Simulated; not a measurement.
# HfN/SiC/TaN: the effect of an inserted layer, part 2 of 8

What does a monolayer at the interface do to tunnelling in HfN/SiC/TaN? The lower electrode is HfN rock salt(111), the upper one TaN rock salt(111); the barrier is SiC zinc blende(111) (whole bilayers). In the first transport cell, after relaxation, the nearest pair of electrode and barrier is N–C at 3.35 Å, at a slant, too long for a bond, at the lower face and Ta–Si at 2.97 Å, at a slant, at the upper one. A gap without bonds adds to the barrier. Added layers are forced onto the same net, whatever their own spacing. All share a net of side 3.15 Å, which strains the lower electrode by -1.7 %, the upper one by +0.8 % and the barrier by +1.7 %, against typed lattice constants near PBE's. The first steps treat the bulk electrodes alone.

PBE DFT, plane waves, PAW files (the session's first sound run).

So far: Starting point; Layer spacing of the electrode, electrode HfN rock salt(111).

## Step 3: The strained electrode, electrode TaN rock salt(111)

System of this step: TaN. The structure is trigonal, space group R-3m (No. 166). Conventional cell: a = 3.150 Å, b = 3.150 Å, c = 7.614 Å, α = 90.00°, β = 90.00°, γ = 120.00°. Ta has 6 N at 2.22 Å nearest. Nearest to N lie 6 Ta at 2.22 Å. Farther neighbours and most contacts between anions are not listed.

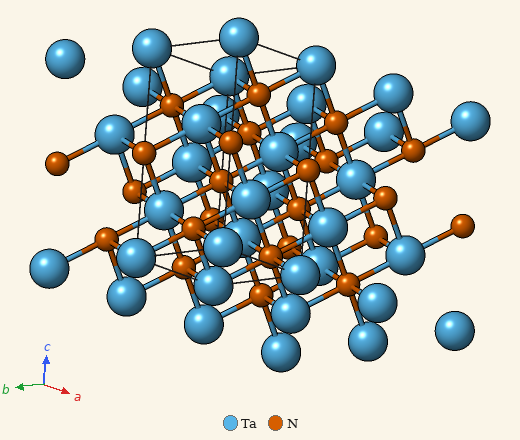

The cell of this step (tantalum blue, nitrogen orange). Bonds to atoms that aren't drawn are left out. 3×2×1 cells are drawn. Some periodic images of atoms are drawn too.

The electrode is held to the junction's net and relaxed along the normal; its spacing is used for the ideal lead layers.

Input file input.yaml:

```yaml
crystal:
  lattice:
    - [3.15, 0.0, 0.0]
    - [-1.575, 2.7279800219, 0.0]
    - [0.0, 0.0, 7.6135048852]
  atoms:
    - { symbol: Ta, position: [0.0, 0.0, 0.0] }
    - { symbol: "N", position: [0.3333333333, 0.6666666667, 0.1666666667] }
    - { symbol: Ta, position: [0.6666666667, 0.3333333333, 0.3333333333] }
    - { symbol: "N", position: [0.0, 0.0, 0.5] }
    - { symbol: Ta, position: [0.3333333333, 0.6666666667, 0.6666666667] }
    - { symbol: "N", position: [0.6666666667, 0.3333333333, 0.8333333333] }
kpoints:
  mp_grid: { grid: [12, 12, 4] }
scf:
  occupations: { method: fermi_dirac, width: 0.1 }
  max_iter: 150
hamiltonian:
  xc: pbe
relax:
  f_tol: 0.01
  max_steps: 40
  cell: { fix: [a, b, angles] }
```

Command:

```console
$ dft run input.yaml --threads 4 --pin off --max-ram 10240MiB --backend cpu --events-out ev --progress --plain --runs-dir out
```

Numbers of over 12 decimals in the logs are rounded to 6 here.

What it wrote:

```text
[...]
Crystal: 6 atoms, lattice volume = 65.424 Å³
Basis set: ecut = 420 eV, 1261 PW (Γ), exchange–correlation on 48×48×108 points (8 copies of the dense FFT grid, shifted against one another)
Bands: 33, of which v1, the nominal top of the filled ones, is band 27 counted from 1 (26 counted from 0)
Symmetry: 36 space group operations
[...]
k-points: 69 of 576
[...]
SCF iter   1: F=—  HF=-30953.786655 eV  |F-HF|=—  |Δ(HF+E_count)|=         —  Δρ=1.73e-3  dr2=7.34e-4  ethr=1.77e-3  ⟨swp⟩=5.5  Hψ=20075  notcnv=0  defer=13
automatic band count: the SCF goes on with 39 bands, as 33 were too few: the levels above may hold too much charge
[...]
SCF iter   2: F=—  HF=-30953.786724 eV  |F-HF|=—  |Δ(HF+E_count)|=   6.95e-5  Δρ=9.95e-4  dr2=2.20e-4  ethr=1.36e-6  ⟨swp⟩=2.0  Hψ=5128  notcnv=0  defer=13
[...]
SCF iter   6: F=-30953.787130 eV  HF=-30953.787130 eV  |F-HF|=1.96e-10  |Δ(HF+E_count)|=   1.15e-8  Δρ=9.96e-7  dr2=2.83e-10  ethr=3.77e-11  ⟨swp⟩=2.1  Hψ=7844  notcnv=0
SCF 1 converged in 6 iterations: F = -30953.787130 eV  dr2 = 2.83e-10
[...]
relax step   1: F+E_penalty+E_count = -30953.78712989 eV  Δ(F+E_penalty+E_count) = +0.000e0 eV  max|allowed force component| = 1.066e-26 eV/Å  Δτ_max = 0.0000 Å  P = -3.808 GPa  Ω = 65.424 Å³  fix = [a, b, alpha, beta, gamma]  reactions: a -4.222, b -4.222 GPa  (6 SCF iters, dr2 threshold 1.00e-7 eV, accepted)
Crystal: 6 atoms, lattice volume = 64.751 Å³
Bands: 39, of which v1, the nominal top of the filled ones, is band 27 counted from 1 (26 counted from 0)
[...]
SCF iter   6: F=-30953.792262 eV  HF=-30953.792262 eV  |F-HF|=1.56e-10  |Δ(HF+E_count)|=   2.35e-9  Δρ=6.83e-7  dr2=2.98e-10  ethr=1.88e-11  ⟨swp⟩=1.2  Hψ=7096  notcnv=0
SCF 2 converged in 6 iterations: F = -30953.792262 eV  dr2 = 2.98e-10
relax step   2: F+E_penalty+E_count = -30953.79226241 eV  Δ(F+E_penalty+E_count) = -5.133e-3 eV  max|allowed force component| = 2.970e-26 eV/Å  Δτ_max = 0.0000 Å  P = -0.440 GPa  Ω = 64.751 Å³  energy of the carried Pulay correction = +2.067e-3 eV  fix = [a, b, alpha, beta, gamma]  reactions: a -1.450, b -1.450 GPa  (6 SCF iters, dr2 threshold 6.00e-7 eV, accepted)
Crystal: 6 atoms, lattice volume = 64.984 Å³
[...]
SCF iter   6: F=-30953.792660 eV  HF=-30953.792660 eV  |F-HF|=3.64e-12  |Δ(HF+E_count)|=  3.13e-10  Δρ=2.37e-7  dr2=2.61e-11  ethr=3.91e-12  ⟨swp⟩=1.0  Hψ=6832  notcnv=0
SCF 3 converged in 6 iterations: F = -30953.792660 eV  dr2 = 2.61e-11
relax step   3: F+E_penalty+E_count = -30953.79265971 eV  Δ(F+E_penalty+E_count) = -3.973e-4 eV  max|allowed force component| = 1.283e-26 eV/Å  Δτ_max = 0.0000 Å  P = -1.629 GPa  Ω = 64.984 Å³  energy of the carried Pulay correction = +1.349e-3 eV  fix = [a, b, alpha, beta, gamma]  reactions: a -2.425, b -2.425 GPa  (6 SCF iters, dr2 threshold 6.00e-7 eV, accepted)
[...]
relax step   4: F+E_penalty+E_count = -30953.79143059 eV  Δ(F+E_penalty+E_count) = +1.229e-3 eV  max|allowed force component| = 3.846e-28 eV/Å  Δτ_max = 0.0000 Å  P = -1.660 GPa  Ω = 64.984 Å³  fix = [a, b, alpha, beta, gamma]  reactions: a -2.443, b -2.443 GPa  stress off target by 9.60e-2 GPa on what of the cell is left free  SCF on the basis re-selected at this cell (its energy is not comparable with the rows above)  (8 SCF iters)
[...]
relax step   5: F+E_penalty+E_count = -30953.79147712 eV  Δ(F+E_penalty+E_count) = -4.653e-5 eV  max|allowed force component| = 4.325e-27 eV/Å  Δτ_max = 0.0000 Å  P = -1.591 GPa  Ω = 64.970 Å³  energy of the carried Pulay correction = +4.231e-5 eV  fix = [a, b, alpha, beta, gamma]  reactions: a -2.386, b -2.386 GPa  (6 SCF iters, dr2 threshold 2.30e-8 eV, accepted)
[...]
SCF iter   1: F=—  HF=-30953.791401 eV  |F-HF|=—  |Δ(HF+E_count)|=         —  Δρ=9.23e-7  dr2=1.10e-10  ethr=4.64e-8  ⟨swp⟩=3.2  Hψ=17573  notcnv=0
eigensolver tolerance schedule: the retry pair's looser diagonalisation over-reported the residual by 227893.18 of it (diagonalisation noise at an unbounded share of the residual, at the tolerance the schedule requests for it); recorded, not acted on — ethr = c·dr2/N_el stays at c = 1.0e-1
[...]
SCF iter   2: F=—  HF=-30953.791454 eV  |F-HF|=—  |Δ(HF+E_count)|=   5.26e-5  Δρ=6.96e-7  dr2=5.01e-11  ethr=1.00e-12  ⟨swp⟩=3.6  Hψ=6707  notcnv=0
[...]
SCF iter   7: F=-30953.791454 eV  HF=-30953.791454 eV  |F-HF|=3.64e-12  |Δ(HF+E_count)|=  3.64e-12  Δρ=2.65e-9  dr2=1.21e-15  ethr=1.00e-12  ⟨swp⟩=1.0  Hψ=5658  notcnv=0
SCF 6 converged in 7 iterations: F = -30953.791454 eV  dr2 = 1.21e-15
relax step   6: F+E_penalty+E_count = -30953.79145394 eV  Δ(F+E_penalty+E_count) = +2.318e-5 eV  max|allowed force component| = 9.621e-28 eV/Å  Δτ_max = 0.0000 Å  P = -1.591 GPa  Ω = 64.970 Å³  fix = [a, b, alpha, beta, gamma]  reactions: a -2.386, b -2.386 GPa  stress off target by 2.70e-3 GPa on what of the cell is left free  SCF on the basis re-selected at this cell (its energy is not comparable with the rows above)  (7 SCF iters)
[...]
SCF converged after 7 iterations
Free energy (F): -30953.791454 eV
[...]
Internal energy: -30953.711870 eV  (E = F + TS)
E sigma→0 (E₀):  -30953.751662 eV
Entropy (-TS):   -0.079584 eV (-13.264 meV/atom)
Fermi energy:    21.275637 eV
[...]
--- Stress (GPa, compression-positive) ---
       -2.385853       0.000000      -0.000000
        0.000000      -2.385853      -0.000000
       -0.000000      -0.000000      -0.002701
  P = ⅓ Tr σ = -1.5915 GPa (-15.915 kbar)
--- Relaxed structure (4 steps of the walk, 4 accepted, 2 SCFs on fresh bases) ---
[...]
cell:  # Å, volume = 64.9699 Å³
    - [3.150000, 0, 0]
    - [-1.575000, 2.727980, 0]
    - [0, 0, 7.560668]
  atoms:
    - { symbol: Ta, position: [0, 0, 0] }
    - { symbol: N, position: [0.333333, 0.666667, 0.166667] }
    - { symbol: Ta, position: [0.666667, 0.333333, 0.333333] }
    - { symbol: N, position: [0, 0, 0.5] }
    - { symbol: Ta, position: [0.333333, 0.666667, 0.666667] }
    - { symbol: N, position: [0.666667, 0.333333, 0.833333] }
```

It took 12 s on 4 threads of Arm Neoverse V1, shared host; peak memory 0.47 GiB.

The steps of the relaxation:

```
step  energy less that of the first step (eV)  largest force component (eV/Å)  pressure (GPa)  volume (Å³)
   1                                   0.0000                          0.0000           -3.81        65.42
   2                                  -0.0051                          0.0000           -0.44        64.75
   3                                  -0.0055                          0.0000           -1.63        64.98
  4*                                  -0.0043                          0.0000           -1.66        64.98
   5                                  -0.0043                          0.0000           -1.59        64.97
  6*                                  -0.0043                          0.0000           -1.59        64.97
```

Relaxation steps marked * repeat the geometry before them on a plane-wave basis chosen anew for their cell, so energy and pressure can jump there.

Forces are held to the 36 operations that the run works with; a distortion that breaks them can't arise in this run.

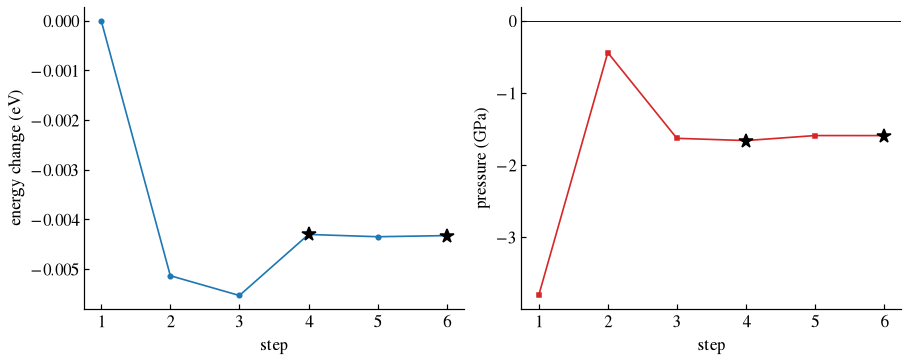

Energy and pressure along the relaxation. Stars mark steps on a basis chosen anew.

```
conventional cell, symmetrised  before  after  change
                         a (Å)   3.150  3.150  -0.0 %
                         b (Å)   3.150  3.150  -0.0 %
                         c (Å)   7.614  7.561  -0.7 %
              volume (Å³/atom)   10.90  10.83  -0.7 %
```

Final coordinates:

```xyz
6
Lattice="3.1500 0.0000 0.0000 -1.5750 2.7280 0.0000 0.0000 0.0000 7.5607" Properties=species:S:1:pos:R:3 pbc="T T T"
Ta    0.0000    0.0000    0.0000
N     0.0000    1.8187    1.2601
Ta    1.5750    0.9093    2.5202
N     0.0000    0.0000    3.7803
Ta    0.0000    1.8187    5.0404
N     1.5750    0.9093    6.3006
```

Numbers from this step:

* free energy: -30953.7915 eV
* Fermi energy: 21.28 eV
* pressure: -1.591 GPa

(Continued in part 3 of 8.)

[Logs are printed without paths, hosts, clocks, repeated set-up lines and the standing remarks that a program may print on its own settings, such as how far it seeks lower states.]

[Hosts, paths, dates, database ids (printed as entryN), source tags and the programs' standing remarks are cut or masked in the printed files.]
